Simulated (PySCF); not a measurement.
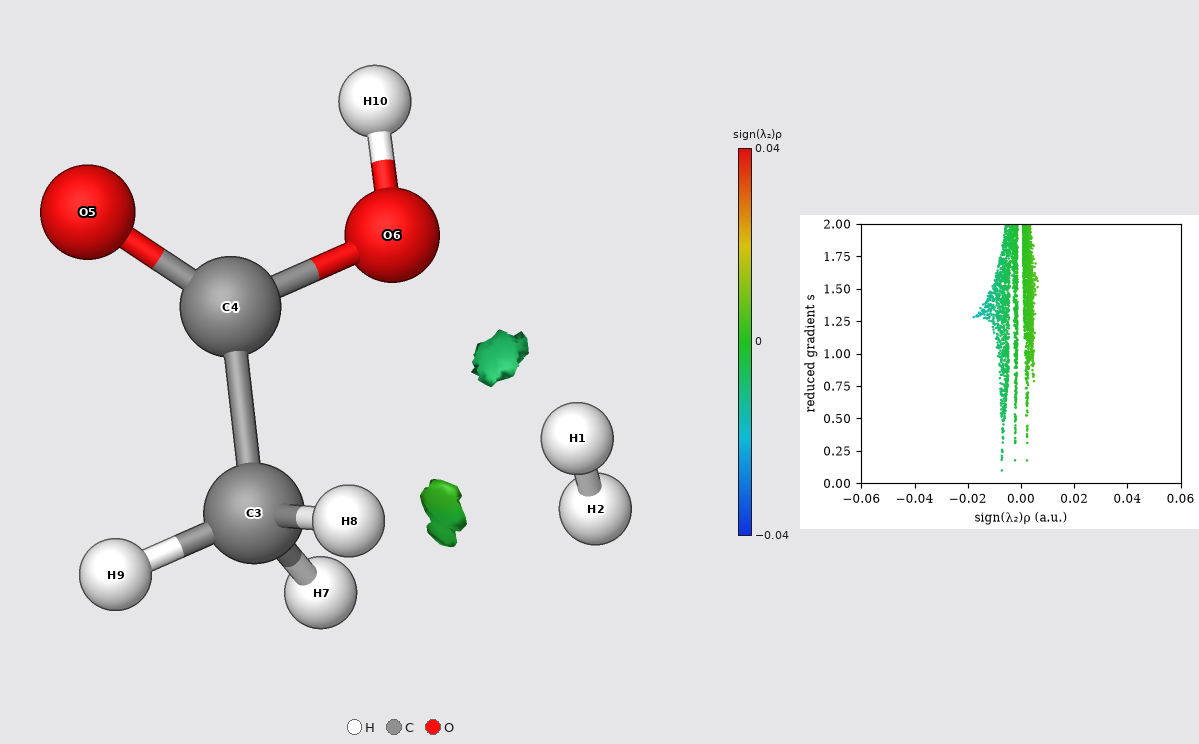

*C₂H₆O₂, SMILES `[H][H].CC(=O)O`. Non-covalent interaction surfaces between the fragments (reduced density gradient s = 0.4, coloured by sign(λ₂)ρ in a.u.; trimmed to the region between the fragments where ρ is under 0.06 a.u.). Fragment A: H2 (atoms 1–2); fragment B: H4C2O2. The plot gives s against sign(λ₂)ρ for grid points between the fragments.*

Computed with PySCF, B3LYP/6-31G*, geometry: GFN2-xTB.

Geometry (Å), atoms numbered from 1:

```
H1      -3.0777    0.1980    0.5921
H2      -3.6200   -0.0562    1.0892
C3       0.0286   -1.3870   -0.0997
C4       0.3314    0.0804   -0.0101
O5       1.3772    0.5671    0.3211
O6      -0.7272    0.8259   -0.3603
H7      -0.9197   -1.5958    0.3882
H8      -0.0612   -1.6628   -1.1484
H9       0.8296   -1.9577    0.3589
H10     -0.5108    1.7699   -0.3076
```

Which interactions hold the two fragments together?

Answer. Bond critical points between the fragments: H1···O6, 2.61 Å, ρ = 0.007 a.u. It is weak and appears green (van der Waals range). The pose is a local one from a semi-empirical search, not shown to be the most stable.

How strongly are they bound?

Answer. The counterpoise-corrected interaction energy of the frozen fragments is +0.1 kcal/mol without dispersion correction and −0.5 kcal/mol with D3(BJ). The pair geometry is semi-empirical, not a minimum at this level.

The PySCF run took 12 s on 1 thread of Arm Neoverse V2, on a shared host, peak memory 0.35 GiB.
